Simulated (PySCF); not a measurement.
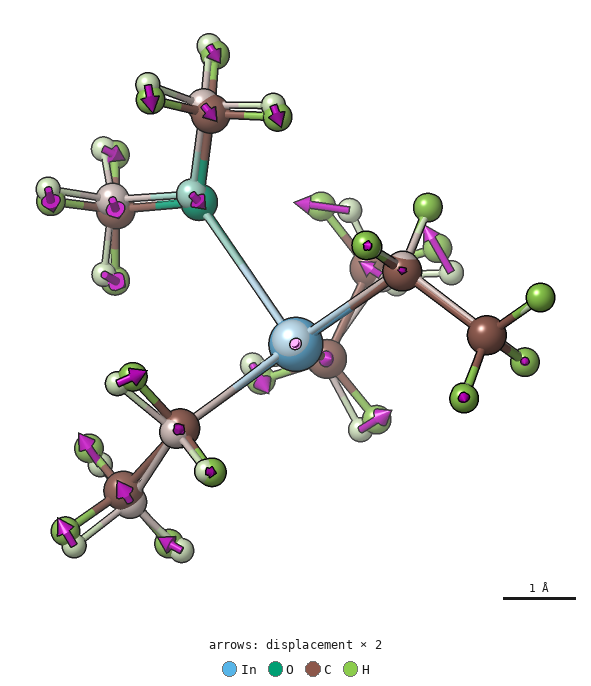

A relaxation of C8H21InO. The starting structure is drawn faded, the final one solid; purple arrows show the displacements, 2 times their true length. The two geometries are superimposed by the best rigid fit.

A ball-and-stick model, seen at a tilt.

The start comes from GFN2-xTB. Its atoms were then displaced at random by about 0.03 Å.

Computed with PBE0-D3(BJ)/def2-SVP geometry optimisation, gas phase (PySCF). 

Atoms of which element are displaced furthest, and by how much?

Hydrogen: up to 0.40 Å, against 0.24 Å for carbon.

What did the optimiser do to the structure, and how much energy did it gain?

The atom that moves furthest after the best rigid fit is an H atom (0.40 Å). Largest moves by element: H 0.40 Å, C 0.24 Å, O 0.17 Å, In 0.09 Å. Near-neighbour distances that change, for instance: C–In 2.402 → 2.196 Å, In–O 2.544 → 2.434 Å, C–O 1.301 → 1.404 Å, C–C 1.616 → 1.524 Å. Among the angles between lasting bonds that change: C–C–H 105.9° → 112.9°, O–C–H 117.7° → 110.9°, H–C–H 111.0° → 105.3°. The energy falls by 143.8 kJ/mol in 12 geometry steps.

The PBE0-D3(BJ)/def2-SVP geometry optimisation behind this (31 atoms in its input) took 11 min of wall time on 2 threads of Intel Xeon Platinum 8259CL, with a peak memory of 1.6 GiB. The host was shared, so the time is rough.
